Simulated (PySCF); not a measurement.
Input

```
{"job": {"kind": "uv", "xc": "PBE0", "basis": "def2-SVPD", "nstates": 8, "ntriplets": 3}, "charge": 0, "multiplicity": 1}
C     -1.337574    -1.165118    -0.089617
B     -0.236148    -0.104040     0.276413
P     -0.642635     1.418897     1.300369
C      1.289120    -0.403306    -0.103038
C      1.870308     0.692440    -0.827754
N      2.298748     1.576078    -1.415025
H     -2.292319    -0.995504     0.404830
H     -1.525248    -1.135440    -1.164526
H     -1.022664    -2.185610     0.128000
H     -1.831975     1.783704     0.701631
H      0.140297     2.355294     0.656508
H      1.872687    -0.527116     0.815758
H      1.413015    -1.309793    -0.701277
```

Launched as:

```sh
OMP_NUM_THREADS=1 python probes_run.py task.json out
```

Geometry: GFN2-xTB.

Theory: PySCF, PBE0/def2-SVPD, SCF density, gas phase.

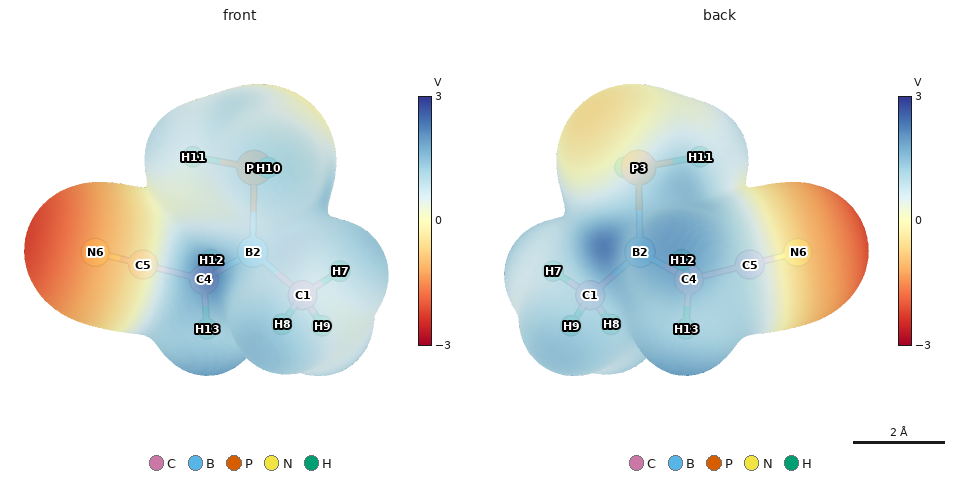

C3H7BNP (SMILES CB(P)CC#N). The electrostatic potential painted on the density surface at 0.004 e/bohr³, seen from the front and from behind; red is negative and blue positive.

**Describe the electrostatic potential map.**

The most negative region (about −2.1 V) lies over N6, the most positive (about +2.2 V) over B2. N6 is a likely acceptor of a hydrogen bond.

Time and hardware: the TDDFT PBE0/def2-SVPD run behind this (13 atoms in its input) needed 23 s on one thread of Intel Xeon 6975P-C, with a peak memory of 0.73 GiB. The host was shared, so the time is rough.
